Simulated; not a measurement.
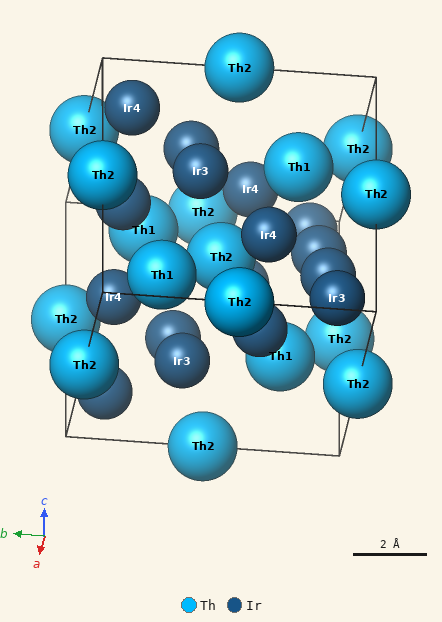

Figure 1. The structure as given in the input (spheres-only view of the cell 4 times as large as that of the calculation, set on its symmetry axes, seen at an oblique angle; atoms are numbered from 1 in the order of the input).

# ThIr2: one change and its effect

System: ThIr2 (Fd-3m, 6 atoms in the cell).
Method of run 1: DFT PBE+U by linear response, scalar-relativistic, plane waves, PAW, no spin polarisation.

Text and figures count atoms from 1; the logs count them from 0 in places.

The input, run 1:
```yaml
crystal:
  lattice:
    - [0.0, 3.8210009895, 3.8210009895]
    - [3.8210009895, 0.0, 3.8210009895]
    - [3.8210009895, 3.8210009895, 0.0]
  atoms:
    - { symbol: Th, position: [0.75, 0.75, 0.75] }
    - { symbol: Th, position: [0.5, 0.5, 0.5] }
    - { symbol: Ir, position: [0.125, 0.125, 0.125] }
    - { symbol: Ir, position: [0.625, 0.125, 0.125] }
    - { symbol: Ir, position: [0.125, 0.625, 0.125] }
    - { symbol: Ir, position: [0.125, 0.125, 0.625] }
basis:
  ecutwfc: 420
  ecutrho_ratio: 4
kpoints:
  mp_grid: { grid: [6, 6, 6] }
hamiltonian:
  xc: pbe
  hubbard:
    sites: [{ species: Th, l: f, u_eff: self-consistent }]
    lr: { qmesh: [2, 2, 2], max_cycles: 8 }
scf:
  occupations: { method: gaussian, width: 0.05 }
output:
  forces: true
  stress: true
  eigenvalues: true
  populations: true
  hubbard: { sites: [{ species: Th, l: f }] }
  dos: { projected: true, de: 0.02 }
  write_density: true
  write_potential: true
  elf: true
  volumetric_format: npy
```

Command:
```bash
dft run input.yaml --threads 8 --pin off --max-ram 12288MiB --backend cpu --events-out ev --progress --plain --runs-dir out
```

Hardware: 8 threads of Arm Neoverse V1, 24 GiB of memory available, shared host.

Output, shortened to warnings, some set-up lines, iterations and results (run 1):
```
Warning: output.stress: scf.convergence.dr2_threshold = 1e-7 eV (the SCF's general default) is looser than the 6e-10 eV advised for a printed stress (1e-10 eV for each atom of the cell: 6). What an SCF threshold leaves in a stress goes as its square root, and in the free energy as the threshold itself, and one threshold admits the most on a small cell: of the crystals measured, under no hybrid …
Basis set: ecut = 420 eV, 2133 PW (Γ), exchange–correlation on 80×80×80 points (8 copies of the dense FFT grid, shifted against one another)
Symmetry: 48 space group operations
k-points: 16 of 216
Initial density: superposition of atomic densities (chi_scale 0.1, normalization cell, long waves kept (reshape's long-wave potential 0.00 eV rms))
[...]
SCF iter   1: F=—  HF=-74219.666067 eV  |F-HF|=—  |Δ(HF+E_count)|=         —  Δρ=1.53e-1  dr2=7.00e1  ethr=7.62e-2  ⟨swp⟩=2.1  Hψ=4700  notcnv=0
SCF iter   2: F=—  HF=-74214.051683 eV  |F-HF|=—  |Δ(HF+E_count)|=    5.61e0  Δρ=4.87e-2  dr2=5.09e0  ethr=4.93e-3  ⟨swp⟩=4.3  Hψ=4245  notcnv=0  defer=1
SCF iter   3: F=—  HF=-74213.464718 eV  |F-HF|=—  |Δ(HF+E_count)|=   5.87e-1  Δρ=2.12e-2  dr2=6.51e-1  ethr=4.93e-3  ⟨swp⟩=2.0  Hψ=1984  notcnv=0
SCF iter   4: F=—  HF=-74213.434349 eV  |F-HF|=—  |Δ(HF+E_count)|=   3.04e-2  Δρ=1.53e-2  dr2=7.07e-1  ethr=7.08e-4  ⟨swp⟩=4.6  Hψ=2734  notcnv=0
SCF iter   5: F=—  HF=-74213.375956 eV  |F-HF|=—  |Δ(HF+E_count)|=   5.84e-2  Δρ=7.45e-3  dr2=1.71e-1  ethr=7.08e-4  ⟨swp⟩=2.0  Hψ=1980  notcnv=0
[... 46 lines ...]
SCF iter   6: F=—  HF=-74212.131751 eV  |F-HF|=—  |Δ(HF+E_count)|=   2.04e-5  Δρ=1.39e-4  dr2=1.92e-5  ethr=4.93e-7  ⟨swp⟩=2.1  Hψ=1184  notcnv=0  defer=68
SCF iter   7: F=—  HF=-74212.131760 eV  |F-HF|=—  |Δ(HF+E_count)|=   9.06e-6  Δρ=3.87e-5  dr2=4.30e-6  ethr=2.09e-8  ⟨swp⟩=2.3  Hψ=1294  notcnv=0  defer=68
SCF iter   8: F=—  HF=-74212.131760 eV  |F-HF|=—  |Δ(HF+E_count)|=   4.51e-7  Δρ=8.84e-6  dr2=2.69e-7  ethr=4.67e-9  ⟨swp⟩=2.1  Hψ=1047  notcnv=0  defer=68
SCF iter   9: F=-74212.131760 eV  HF=-74212.131760 eV  |F-HF|=2.31e-8  |Δ(HF+E_count)|=   3.32e-8  Δρ=2.68e-6  dr2=2.50e-8  ethr=1.09e-10  ⟨swp⟩=18.4  Hψ=6446  notcnv=0
SCF 5 converged in 9 iterations: F = -74212.131760 eV  dr2 = 2.50e-8
SCF converged after 9 iterations
Free energy (F): -74212.131760 eV
Harris-Foulkes:  -74212.131760 eV  (|F-HF|=2.31e-8)
Internal energy: -74212.122420 eV  (E = F + TS)
E sigma→0 (E₀):  -74212.127090 eV
Entropy (-TS):   -0.009340 eV (-1.557 meV/atom)
Fermi energy:    22.102677 eV
--- Per-component energies (eV) ---
  E_band       = -388.039577
  E_kinetic    = 2952.921978
  E_local      = -6644.345547  (includes V_loc(G=0)·N_el)
  E_nonlocal   = 607.734287
  E_hartree    = 2639.216148
  E_xc         = -1855.438456
  E_vxc        = -1563.269050  (∫ρ·V_xc dr)
  E_hubbard    = 1.099922  (on-site DFT+U / exact-exchange correction)
  E_vhub       = 1.048512  (the Hubbard potential's part of the band-sum identity)
  E_paw        = -60990.681791  (= ΣΔE_a)
  E_vpaw       = -1020.551222  (= ΣTr[D̂ρ^β])
  E_aug_tail   = 0.000203  (compensation charges beyond the density's cutoff)
  E_ewald      = -10922.629164
  E_smearing   = -0.009340  (= −TS)
  E_closure    = 0.000000  (closes the sum)
  Σ components = -74212.131760   (vs F -74212.131760, Δ=0.00e0)
--- Forces (eV/Å), atoms counted from 1 ---
  atom   1  Th     0.00000000    -0.00000000     0.00000000
  atom   2  Th    -0.00000000     0.00000000    -0.00000000
  atom   3  Ir     0.00000000    -0.00000000     0.00000000
  atom   4  Ir     0.00000000    -0.00000000     0.00000000
  atom   5  Ir     0.00000000    -0.00000000    -0.00000000
  atom   6  Ir     0.00000000    -0.00000000    -0.00000000
  max |Σ_I F_I| component: 4.63e-17 eV/Å
--- Stress (GPa, compression-positive) ---
        8.005529       0.000000       0.000000
       -0.000000       8.005529       0.000000
       -0.000000       0.000000       8.005529
  P = ⅓ Tr σ = 8.0055 GPa (80.055 kbar)
Occupation matrices written to [file]
--- Löwdin populations: 6 sites ---
  site symbol       q [e]
     0     Th     12.3003
     1     Th     12.3003
     2     Ir     16.6884
     3     Ir     16.6884
     4     Ir     16.6884
     5     Ir     16.6884
  spilling = 0.007017 (of n_electrons = 92.000000)
--- Occupation matrices: 2 shells (run DFT+U table (all-electron-ortho-atomic); ε = 1.47e-3) ---
  Th0 f_5F: site group Td (-43m)
  Th0 f_5F -      Tr n = 0.3046  λ = 0.026 0.046 0.046 0.046 0.046 0.046 0.046  [xyz 1.00 (A1 1.00) A1(1.00) | 6× z3 0.17 (T1 0.50) T1(0.50)]
  Th1 f_5F: site group Td (-43m)
  Th1 f_5F -      Tr n = 0.3046  λ = 0.026 0.046 0.046 0.046 0.046 0.046 0.046  [xyz 1.00 (A1 1.00) A1(1.00) | 6× z3 0.17 (T1 0.50) T1(0.50)]
  Tr n, λ and their labels are of the run-group-symmetrised matrices; stabiliser: 96 of 96 elements of G0×{1,Θ} (closed), max defect 2.6e-16 at τ = 3.1e-4
```

Run 2 used a changed input.

The two runs side by side:

| quantity | run 1 | run 2 |
| --- | --- | --- |
| outcome | converged | converged |
| free energy per atom (eV) | −12368.6886 | −12066.9765 |
| energy per atom, smearing taken to zero (eV) | −12368.6878 | −12066.9757 |
| gap on the mesh (eV) | 0.00 | 0.00 |
| pressure (GPa) | 8.01 | −3.43 |
| largest force (eV/Å) | 0.000 | 0.000 |
| irreducible k-points | 16 | 16 |
| plane waves at Γ | 2133 | 2133 |
| wall time (shared host) | 89 s | 87 s |

Which change of the input explains these differences?

The change (lines with − go, lines with + come):
```diff
-  xc: pbe
+  xc: lda
```

The total energies belong to different methods, so their difference says nothing on which is more stable or more accurate. The pressure goes from 8.01 to −3.43 GPa. The functional changes from PBE to LDA. Along LDA, PBEsol, PBE and RPBE the binding weakens and the preferred volume grows, so the same cell is under more pressure with the later ones.

Output, shortened to warnings, some set-up lines, iterations and results (run 2):
```
Warning: output.stress: scf.convergence.dr2_threshold = 1e-7 eV (the SCF's general default) is looser than the 6e-10 eV advised for a printed stress (1e-10 eV for each atom of the cell: 6). What an SCF threshold leaves in a stress goes as its square root, and in the free energy as the threshold itself, and one threshold admits the most on a small cell: of the crystals measured, under no hybrid …
Basis set: ecut = 420 eV, 2133 PW (Γ)
Symmetry: 48 space group operations
k-points: 16 of 216
Initial density: superposition of atomic densities (chi_scale 0.1, normalization cell, long waves kept (reshape's long-wave potential 0.00 eV rms))
[...]
SCF iter   1: F=—  HF=-72409.466533 eV  |F-HF|=—  |Δ(HF+E_count)|=         —  Δρ=1.54e-1  dr2=7.02e1  ethr=7.65e-2  ⟨swp⟩=2.1  Hψ=4700  notcnv=0
SCF iter   2: F=—  HF=-72403.888561 eV  |F-HF|=—  |Δ(HF+E_count)|=    5.58e0  Δρ=5.01e-2  dr2=5.54e0  ethr=5.42e-3  ⟨swp⟩=4.2  Hψ=4223  notcnv=0  defer=1
SCF iter   3: F=—  HF=-72403.218545 eV  |F-HF|=—  |Δ(HF+E_count)|=   6.70e-1  Δρ=2.12e-2  dr2=6.93e-1  ethr=5.42e-3  ⟨swp⟩=2.0  Hψ=1984  notcnv=0
SCF iter   4: F=—  HF=-72403.175838 eV  |F-HF|=—  |Δ(HF+E_count)|=   4.27e-2  Δρ=1.53e-2  dr2=7.13e-1  ethr=7.53e-4  ⟨swp⟩=4.5  Hψ=2715  notcnv=0
SCF iter   5: F=—  HF=-72403.116645 eV  |F-HF|=—  |Δ(HF+E_count)|=   5.92e-2  Δρ=7.47e-3  dr2=1.74e-1  ethr=7.53e-4  ⟨swp⟩=2.1  Hψ=1982  notcnv=0  defer=1
[... 45 lines ...]
SCF iter   5: F=—  HF=-72401.858953 eV  |F-HF|=—  |Δ(HF+E_count)|=   2.85e-3  Δρ=6.53e-4  dr2=7.43e-4  ethr=3.59e-5  ⟨swp⟩=2.1  Hψ=1180  notcnv=0  defer=66
SCF iter   6: F=—  HF=-72401.858857 eV  |F-HF|=—  |Δ(HF+E_count)|=   9.56e-5  Δρ=1.28e-4  dr2=2.29e-5  ethr=8.08e-7  ⟨swp⟩=2.0  Hψ=1054  notcnv=0  defer=66
SCF iter   7: F=—  HF=-72401.858837 eV  |F-HF|=—  |Δ(HF+E_count)|=   2.05e-5  Δρ=1.66e-5  dr2=4.87e-7  ethr=2.49e-8  ⟨swp⟩=2.0  Hψ=1247  notcnv=0  defer=66
SCF iter   8: F=-72401.858837 eV  HF=-72401.858837 eV  |F-HF|=2.69e-8  |Δ(HF+E_count)|=   1.97e-8  Δρ=3.74e-6  dr2=3.10e-8  ethr=1.09e-10  ⟨swp⟩=19.3  Hψ=7004  notcnv=0
SCF 5 converged in 8 iterations: F = -72401.858837 eV  dr2 = 3.10e-8
SCF converged after 8 iterations
Free energy (F): -72401.858837 eV
Harris-Foulkes:  -72401.858837 eV  (|F-HF|=2.69e-8)
Internal energy: -72401.849733 eV  (E = F + TS)
E sigma→0 (E₀):  -72401.854285 eV
Entropy (-TS):   -0.009104 eV (-1.517 meV/atom)
Fermi energy:    21.778014 eV
--- Per-component energies (eV) ---
  E_band       = -418.813098
  E_kinetic    = 2953.714218
  E_local      = -6682.508955  (includes V_loc(G=0)·N_el)
  E_nonlocal   = 642.129069
  E_hartree    = 2641.160595
  E_xc         = -1844.042054
  E_vxc        = -1564.841031  (∫ρ·V_xc dr)
  E_hubbard    = 1.110289  (on-site DFT+U / exact-exchange correction)
  E_vhub       = 1.058309  (the Hubbard potential's part of the band-sum identity)
  E_paw        = -59192.912042  (= ΣΔE_a)
  E_vpaw       = -1050.674307  (= ΣTr[D̂ρ^β])
  E_aug_tail   = 0.000143  (compensation charges beyond the density's cutoff)
  E_ewald      = -10922.629164
  E_core_change = 2.128167  (= ΣΔE_core)
  E_smearing   = -0.009104  (= −TS)
  E_closure    = 0.000000  (closes the sum)
  Σ components = -72401.858837   (vs F -72401.858837, Δ=0.00e0)
--- Forces (eV/Å), atoms counted from 1 ---
  atom   1  Th     0.00000000     0.00000000     0.00000000
  atom   2  Th     0.00000000     0.00000000    -0.00000000
  atom   3  Ir     0.00000000    -0.00000000     0.00000000
  atom   4  Ir     0.00000000     0.00000000     0.00000000
  atom   5  Ir     0.00000000    -0.00000000    -0.00000000
  atom   6  Ir     0.00000000    -0.00000000     0.00000000
  max |Σ_I F_I| component: 2.31e-17 eV/Å
--- Stress (GPa, compression-positive) ---
       -3.433259       0.000000       0.000000
        0.000000      -3.433259      -0.000000
        0.000000       0.000000      -3.433259
  P = ⅓ Tr σ = -3.4333 GPa (-34.333 kbar)
Occupation matrices written to [file]
--- Löwdin populations: 6 sites ---
  site symbol       q [e]
     0     Th     12.2923
     1     Th     12.2923
     2     Ir     16.6944
     3     Ir     16.6944
     4     Ir     16.6944
     5     Ir     16.6944
  spilling = 0.006934 (of n_electrons = 92.000000)
--- Occupation matrices: 2 shells (run DFT+U table (all-electron-ortho-atomic); ε = 1.92e-3) ---
  Th0 f_5F: site group Td (-43m)
  Th0 f_5F -      Tr n = 0.3051  λ = 0.026 0.046 0.046 0.046 0.046 0.046 0.046  [xyz 1.00 (A1 1.00) A1(1.00) | 6× z3 0.17 (T1 0.50) T1(0.50)]
  Th1 f_5F: site group Td (-43m)
  Th1 f_5F -      Tr n = 0.3051  λ = 0.026 0.046 0.046 0.046 0.046 0.046 0.046  [xyz 1.00 (A1 1.00) A1(1.00) | 6× z3 0.17 (T1 0.50) T1(0.50)]
  Tr n, λ and their labels are of the run-group-symmetrised matrices; stabiliser: 96 of 96 elements of G0×{1,Θ} (closed), max defect 2.5e-16 at τ = 4.1e-4
```

For both runs: Warnings: the SCF threshold is looser than advised for the printed stress. Spin–orbit coupling is left out, which matters for Ir and Th. For run 1: The cell is under a pressure of 8.0 GPa at this level, so it is not at its equilibrium volume.
